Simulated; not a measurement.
# Screened interactions in TcO2 (1T sheet), part 2 of 3

Wanted: the parameters of a Hubbard-Kanamori model for TcO2 (1T sheet).

Non-magnetic PBEsol, then constrained RPA, plane waves, PAW.

So far. Step 3 (Constrained RPA: Tc t2g, bands v2 to c1, 6×6×1 mesh …): On the Tc t2g shell, screening brings the on-site interaction from 11.2 eV down to U = 3.32 eV.

### 4. Constrained RPA: Tc d, bands v2 to c3, 6×6×1 mesh, medium accuracy

Level of this step: constrained RPA on PBEsol, plane waves, PAW.

input.yaml reads:

```yaml
crystal:
  lattice:
    - [1.95047177, -1.95047177, 0.0]
    - [-1.95047177, 0.0, -1.95047177]
    - [16.6235821, 16.6235821, -16.6235821]
  atoms:
    - { symbol: Tc, position: [0.0, 0.0, 0.3211981356] }
    - { symbol: O, position: [0.3333333333, 0.6666666667, 0.3641820676] }
    - { symbol: O, position: [0.6666666667, 0.3333333333, 0.2782142035] }
  periodic: [true, true, false]
kpoints:
  mp_grid: { grid: [12, 12, 1] }
hamiltonian:
  xc: pbesol
scf:
  occupations: { method: gaussian, width: 0.08 }
  n_extra_bands: 19
  max_iter: 150
  lower_state_search: "off"
output:
  crpa:
    kmesh: [6, 6, 1]
    target_bands: [v2, c3]
    projections: [{ species: Tc, l: d, shell: 4 }]
  local_orbitals:
    kmesh: [12, 12, 1]
    orbitals: [{ species: Tc, l: d, shell: 4 }]
    window: { bands: [v2, c3] }
    seedname: lo
```

Started as:

```sh
$ dft run input.yaml --threads 4 --pin off --max-ram 14745MiB --backend cpu --events-out ev --progress --plain --runs-dir out
```

Numbers of over 12 decimals in the logs are rounded to 6 here.

The program printed:

```text
[...]
Crystal: 3 atoms, lattice volume = 189.725 Å³
Basis set: ecut = 500 eV, 4653 PW (Γ)
Bands: 33, of which v1, the nominal top of the filled ones, is band 14 counted from 1 (13 counted from 0)
Symmetry: 12 space group operations
[...]
k-points: 19 of 144
[...]
SCF iter   1: F=—  HF=-6459.687937 eV  |F-HF|=—  |Δ(HF+E_count)|=         —  Δρ=6.65e-2  dr2=9.41e0  ethr=3.10e-3  ⟨swp⟩=11.4  Hψ=5097  notcnv=0  defer=150
[...]
SCF iter   8: F=-6457.886614 eV  HF=-6457.886613 eV  |F-HF|=5.93e-8  |Δ(HF+E_count)|=   3.70e-7  Δρ=2.57e-6  dr2=5.23e-9  ethr=3.70e-10  ⟨swp⟩=24.6  Hψ=6815  notcnv=0
SCF 1 converged in 8 iterations: F = -6457.886614 eV  dr2 = 5.23e-9
[...]
cRPA screening: q 1/36
cRPA screening: q 2/36
cRPA screening: q 8/36 (q-point 3)
cRPA screening: q 14/36 (q-point 4)
cRPA screening: q 17/36 (q-point 8)
cRPA screening: q 23/36 (q-point 9)
cRPA screening: q 35/36 (q-point 15)
SCF converged after 8 iterations
Free energy (F): -6457.886614 eV
[...]
Internal energy: -6457.879431 eV  (E = F + TS)
E sigma→0 (E₀):  -6457.883022 eV
Entropy (-TS):   -0.007183 eV (-2.394 meV/atom)
Fermi energy:    -7.067810 eV
[...]
--- Band table (eV; the first three rows and the last of 19) ---
  k-point 0: bands = [... 10 lower, -9.3984, -9.3984, -8.4581, -8.4581, -7.3626, -3.8007, -3.8007, -1.4152, ... 15 higher]
  k-point 1: bands = [... 10 lower, -10.0927, -9.7915, -8.2830, -8.0539, -7.2905, -3.9743, -3.7703, -1.0835, ... 15 higher]
  k-point 2: bands = [... 10 lower, -10.3050, -10.0014, -8.3530, -7.4657, -7.0269, -4.2188, -3.6658, -0.2597, ... 15 higher]
  k-point 18: bands = [... 10 lower, -12.0057, -10.8859, -6.7974, -6.7974, -6.7870, -3.0068, -3.0068, 6.2430, ... 15 higher]
  the weakly bound empty levels are not read free of the cell's end (no_gap_told)
[...]
bands read: the sum over 34 bands ends inside a degenerate multiplet in 3 slots, whose members it reads at an even weight; the widest, k=0: bands 34 to 35 (counted from 1) at 1/2 each
  χ-basis size per q: N_G = 662..709
[...]
Site 0, 4D, 5 of 5 d orbitals (Wannier functions 1, 2, 3, 4, 5; wannier90's mr 1, 2, 3, 4, 5):
      screened: U = 3.6234 eV, U' = 3.0631 eV, J = 0.2524 eV
      screened d-shell averages: U_bar = F0 = 3.1751 eV, J_bar = 0.3644 eV
      screened, to within: U = 7.2e-3 eV, U' = 7.2e-3 eV, J = 3.6e-4 eV
      screened d-shell averages, to within: U_bar = 6.4e-3 eV, J_bar = 5.7e-4 eV
      bare: V = 11.6336 eV, V' = 10.7171 eV, J = 0.3633 eV
      bare d-shell averages: V_bar = F0 = 10.9004 eV, J_bar = 0.5465 eV
[...]
```

It took 82 s on 4 threads of Arm Neoverse V2, shared host; peak memory 1.6 GiB; 5.2 min of CPU time.

This step gave:

```
U                                                 : 3.623 eV
U prime (inter-orbital)                           : 3.063 eV
J                                                 : 0.2524 eV
bare V                                            : 11.63 eV
bare J                                            : 0.3633 eV
stated bound on U                                 : 0.007153 eV
U over bare V                                     : 0.3115
electrons in the window                           : 3.000
head of the constrained inverse dielectric matrix : 0.6729
least eigenvalue of the projection's overlap      : 0.3818
target functions                                  : 5
bands in the sums                                 : 34
r.m.s. miss of the model bands                    : 0.004247 eV
width of the target bands                         : 6.646 eV
weight of the projected orbitals in the window    : 0.6302
```

On the Tc d shell, screening brings the on-site interaction from 11.6 eV down to U = 3.62 eV.

Kanamori averages over each shell's functions. Crpa shells, by row:

| site | element | shell | orbitals | U (eV) | U' (eV) | J (eV) | bare V (eV) | bare V' (eV) | bare J (eV) | bound on U (eV) |
| --- | --- | --- | --- | --- | --- | --- | --- | --- | --- | --- |
| 1 | Tc | 4D | 5 | 3.623 | 3.063 | 0.2524 | 11.63 | 10.72 | 0.3633 | 0.007153 |

Density-density elements U_iijj, eV. U matrix, by row:

| orbital | Tc1 dz2 | Tc1 dxz | Tc1 dyz | Tc1 dx2-y2 | Tc1 dxy |
| --- | --- | --- | --- | --- | --- |
| Tc1 dz2 | 3.713 | 3.175 | 3.175 | 3.046 | 2.967 |
| Tc1 dxz | 3.175 | 3.564 | 2.984 | 3.037 | 2.984 |
| Tc1 dyz | 3.175 | 2.984 | 3.564 | 3.037 | 2.984 |
| Tc1 dx2-y2 | 3.046 | 3.037 | 3.037 | 3.713 | 3.244 |
| Tc1 dxy | 2.967 | 2.984 | 2.984 | 3.244 | 3.564 |

Exchange elements U_ijji, eV. J matrix, by row:

| orbital | Tc1 dz2 | Tc1 dxz | Tc1 dyz | Tc1 dx2-y2 | Tc1 dxy |
| --- | --- | --- | --- | --- | --- |
| Tc1 dz2 | - | 0.213 | 0.213 | 0.334 | 0.283 |
| Tc1 dxz | 0.213 | - | 0.257 | 0.26 | 0.257 |
| Tc1 dyz | 0.213 | 0.257 | - | 0.26 | 0.257 |
| Tc1 dx2-y2 | 0.334 | 0.26 | 0.26 | - | 0.19 |
| Tc1 dxy | 0.283 | 0.257 | 0.257 | 0.19 | - |

Projected local orbitals of the target window. The electronic bands at the labelled points (eV, zero at the Fermi level; # counts the bands kept):

| point | #1 | #2 | #3 | #4 | #5 |
| --- | --- | --- | --- | --- | --- |
| Γ | -1.39 | -1.39 | -0.29 | 3.27 | 3.27 |
| M | -2.26 | 1.04 | 1.78 | 4.04 | 4.37 |
| K | 0.27 | 0.27 | 0.28 | 4.06 | 4.06 |
| Γ | -1.39 | -1.39 | -0.29 | 3.27 | 3.27 |

The same for Kohn-Sham, solved directly:

| point | #1 | #2 | #3 | #4 | #5 |
| --- | --- | --- | --- | --- | --- |
| Γ | -1.39 | -1.39 | -0.29 | 3.27 | 3.27 |
| M | -2.26 | 1.04 | 1.78 | 4.04 | 4.37 |
| K | 0.27 | 0.27 | 0.28 | 4.06 | 4.06 |
| Γ | -1.39 | -1.39 | -0.29 | 3.27 | 3.27 |

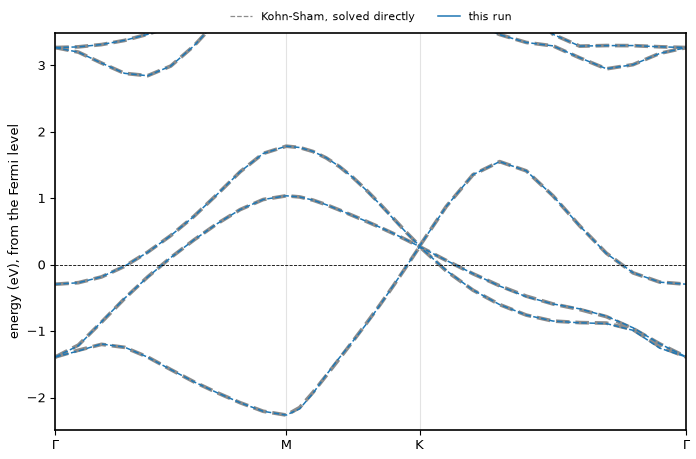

Electronic bands along the path; dashed: Kohn-Sham, solved directly.

Onsite levels, by row:

| orbital | level less Fermi level (eV) |
| --- | --- |
| Tc1 dz2 | 3.617 |
| Tc1 dxz | 0.0053 |
| Tc1 dyz | 0.0053 |
| Tc1 dx2-y2 | 3.617 |
| Tc1 dxy | 0.0053 |

Largest distinct elements between sites. Hoppings, by row:

| from | to | cell | distance (Å) | t (eV) |
| --- | --- | --- | --- | --- |
| Tc1 dyz | Tc1 dyz | 1 1 0 | 2.758 | -0.7194 |
| Tc1 dz2 | Tc1 dxy | -1 0 0 | 2.758 | 0.2164 |
| Tc1 dxz | Tc1 dx2-y2 | 0 1 0 | 2.758 | 0.1874 |
| Tc1 dx2-y2 | Tc1 dx2-y2 | -1 0 0 | 2.758 | -0.177 |
| Tc1 dz2 | Tc1 dz2 | 0 -1 0 | 2.758 | -0.1525 |
| Tc1 dxy | Tc1 dxy | -1 -1 0 | 2.758 | 0.15 |
| Tc1 dx2-y2 | Tc1 dx2-y2 | -2 0 0 | 5.517 | 0.1183 |
| Tc1 dz2 | Tc1 dyz | -1 -1 0 | 2.758 | 0.1082 |
| Tc1 dx2-y2 | Tc1 dx2-y2 | -1 -1 0 | 2.758 | -0.1033 |
| Tc1 dxz | Tc1 dxy | -1 -1 0 | 2.758 | -0.0971 |
| Tc1 dxy | Tc1 dz2 | 1 2 0 | 4.778 | 0.0873 |
| Tc1 dz2 | Tc1 dz2 | -1 0 0 | 2.758 | -0.0787 |

### 5. Constrained RPA: Tc t2g + anion p, bands v8 to c1, 6×6×1 mesh, medium accuracy

input.yaml, the sections that differ from step 4:

```yaml
output:
  crpa:
    kmesh: [6, 6, 1]
    target_bands: [v8, c1]
    projections:
      - { species: Tc, l: d, shell: 4, orbitals: [dxz, dyz, dxy] }
      - { species: O, l: p, shell: 2 }
  local_orbitals:
    kmesh: [12, 12, 1]
    orbitals:
      - { species: Tc, l: d, shell: 4, orbitals: [dxz, dyz, dxy] }
      - { species: O, l: p, shell: 2 }
    window: { bands: [v8, c1] }
    seedname: lo
# crystal, kpoints, hamiltonian, scf: as in step 4
```

The program printed:

```text
[...]
Crystal: 3 atoms, lattice volume = 189.725 Å³
Basis set: ecut = 500 eV, 4653 PW (Γ)
Bands: 33, of which v1, the nominal top of the filled ones, is band 14 counted from 1 (13 counted from 0)
Symmetry: 12 space group operations
[...]
k-points: 19 of 144
[...]
SCF iter   1: F=—  HF=-6459.687937 eV  |F-HF|=—  |Δ(HF+E_count)|=         —  Δρ=6.65e-2  dr2=9.41e0  ethr=3.10e-3  ⟨swp⟩=11.4  Hψ=5097  notcnv=0  defer=150
[...]
SCF iter   8: F=-6457.886614 eV  HF=-6457.886613 eV  |F-HF|=5.93e-8  |Δ(HF+E_count)|=   3.70e-7  Δρ=2.57e-6  dr2=5.23e-9  ethr=3.70e-10  ⟨swp⟩=24.6  Hψ=6815  notcnv=0
SCF 1 converged in 8 iterations: F = -6457.886614 eV  dr2 = 5.23e-9
[...]
cRPA screening: q 1/36
cRPA screening: q 2/36
cRPA screening: q 6/36 (q-point 3)
cRPA screening: q 10/36 (q-point 4)
cRPA screening: q 12/36 (q-point 8)
cRPA screening: q 14/36 (q-point 9)
cRPA screening: q 18/36 (q-point 10)
cRPA screening: q 22/36 (q-point 11)
cRPA screening: q 26/36 (q-point 12)
cRPA screening: q 28/36 (q-point 15)
cRPA screening: q 30/36 (q-point 16)
cRPA screening: q 34/36 (q-point 17)
cRPA screening: q 36/36 (q-point 22)
SCF converged after 8 iterations
Free energy (F): -6457.886614 eV
[...]
Internal energy: -6457.879431 eV  (E = F + TS)
E sigma→0 (E₀):  -6457.883022 eV
Entropy (-TS):   -0.007183 eV (-2.394 meV/atom)
Fermi energy:    -7.067810 eV
[...]
--- Band table (eV; the first three rows and the last of 19) ---
  k-point 0: bands = [... 10 lower, -9.3984, -9.3984, -8.4581, -8.4581, -7.3626, -3.8007, -3.8007, -1.4152, ... 15 higher]
  k-point 1: bands = [... 10 lower, -10.0927, -9.7915, -8.2830, -8.0539, -7.2905, -3.9743, -3.7703, -1.0835, ... 15 higher]
  k-point 2: bands = [... 10 lower, -10.3050, -10.0014, -8.3530, -7.4657, -7.0269, -4.2188, -3.6658, -0.2597, ... 15 higher]
  k-point 18: bands = [... 10 lower, -12.0057, -10.8859, -6.7974, -6.7974, -6.7870, -3.0068, -3.0068, 6.2430, ... 15 higher]
  the weakly bound empty levels are not read free of the cell's end (no_gap_told)
[...]
χ-basis size per q: N_G = 662..709
[...]
Each shell's averages of U are screened by what lies outside the whole window alone: parameters of one model of all the shells.
    Site 0, 4D, 3 of 5 d orbitals (Wannier functions 1, 2, 3; wannier90's mr 2, 3, 5):
      screened: U = 5.9590 eV, U' = 4.9709 eV, J = 0.4882 eV
      screened, to within: U = 1.2e-2 eV, U' = 1.2e-2 eV, J = 6.8e-4 eV
      bare: V = 15.7120 eV, V' = 14.3969 eV, J = 0.6569 eV
    Site 1, 2P, 3 of 3 p orbitals (Wannier functions 4, 5, 6; wannier90's mr 1, 2, 3):
      screened: U = 6.5229 eV, U' = 5.1284 eV, J = 0.6265 eV
      screened, to within: U = 2.4e-2 eV, U' = 2.4e-2 eV, J = 8.3e-4 eV
      bare: V = 17.9352 eV, V' = 16.0093 eV, J = 0.8658 eV
    Site 2, 2P, 3 of 3 p orbitals (Wannier functions 7, 8, 9; wannier90's mr 1, 2, 3):
      screened: U = 6.5229 eV, U' = 5.1284 eV, J = 0.6265 eV
      screened, to within: U = 2.4e-2 eV, U' = 2.4e-2 eV, J = 8.3e-4 eV
      bare: V = 17.9352 eV, V' = 16.0093 eV, J = 0.8658 eV
[...]
```

Wall time 3.1 min (4 threads); peak memory 1.6 GiB.

Numbers from this step:

```yaml
u: 5.959 eV
u_prime_inter_orbital: 4.971 eV
j: 0.4882 eV
bare_v: 15.71 eV
bare_j: 0.6569 eV
stated_bound_on_u: 0.01152 eV
u_over_bare_v: 0.3793
electrons_in_the_window: 15
head_of_the_constrained_inverse_dielectric_matrix: 0.7294
least_eigenvalue_of_the_projection_s_overlap: 0.5115
target_functions: 9
bands_in_the_sums: 30
r_m_s_miss_of_the_model_bands: 1.86e-4 eV
width_of_the_target_bands: 9.905 eV
weight_of_the_projected_orbitals_in_the_window: 0.9597
```

On the Tc t2g shell, screening brings the on-site interaction from 15.7 eV down to U = 5.96 eV.

Kanamori averages over each shell's functions. Crpa shells, by row:

| site | element | shell | orbitals | U (eV) | U' (eV) | J (eV) | bare V (eV) | bare V' (eV) | bare J (eV) | bound on U (eV) |
| --- | --- | --- | --- | --- | --- | --- | --- | --- | --- | --- |
| 1 | Tc | 4D | 3 | 5.959 | 4.971 | 0.4882 | 15.71 | 14.4 | 0.6569 | 0.01152 |
| 2 | O | 2P | 3 | 6.523 | 5.128 | 0.6265 | 17.94 | 16.01 | 0.8658 | 0.02318 |
| 3 | O | 2P | 3 | 6.523 | 5.128 | 0.6265 | 17.94 | 16.01 | 0.8658 | 0.02318 |

Projected local orbitals of the target window. The electronic bands at the labelled points (eV, zero at the Fermi level; # counts the bands kept):

| point | #4 | #5 | #6 | #7 | #8 | #9 |
| --- | --- | --- | --- | --- | --- | --- |
| Γ | -3.55 | -2.33 | -2.33 | -1.39 | -1.39 | -0.29 |
| M | -5.16 | -3.37 | -2.98 | -2.26 | 1.04 | 1.78 |
| K | -4.94 | -4.94 | -3.82 | 0.27 | 0.27 | 0.28 |
| Γ | -3.55 | -2.33 | -2.33 | -1.39 | -1.39 | -0.29 |

The same for Kohn-Sham, solved directly:

| point | #4 | #5 | #6 | #7 | #8 | #9 |
| --- | --- | --- | --- | --- | --- | --- |
| Γ | -3.55 | -2.33 | -2.33 | -1.39 | -1.39 | -0.29 |
| M | -5.16 | -3.37 | -2.98 | -2.26 | 1.04 | 1.78 |
| K | -4.94 | -4.94 | -3.82 | 0.27 | 0.27 | 0.28 |
| Γ | -3.55 | -2.33 | -2.33 | -1.39 | -1.39 | -0.29 |

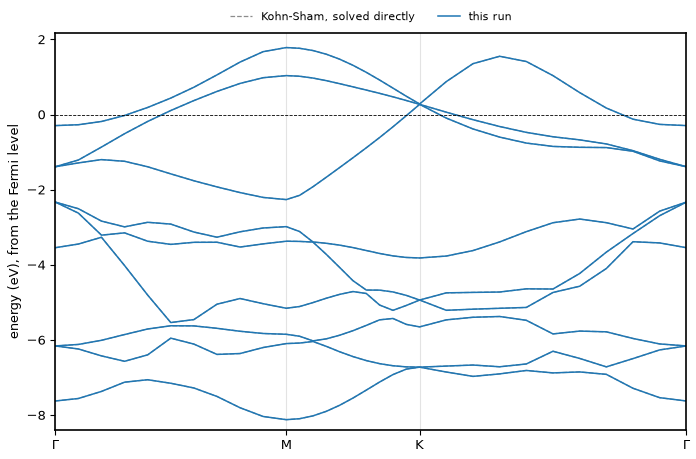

Electronic bands along the path; dashed: Kohn-Sham, solved directly.

(Continued in part 3 of 3.)

[Paths, hosts, dates, memory and timing lines, banners, echoed tables and standing remarks are left out of the program output.]

[Logs are printed without paths, hosts, clocks, repeated set-up lines and the standing remarks that a program may print on its own settings, such as how far it seeks lower states.]

[Runs of the session that timed out or met a known fault of the program may be left out.]

[Hosts, paths, dates, database ids (printed as entryN), source tags and the programs' standing remarks are cut or masked in the printed files.]
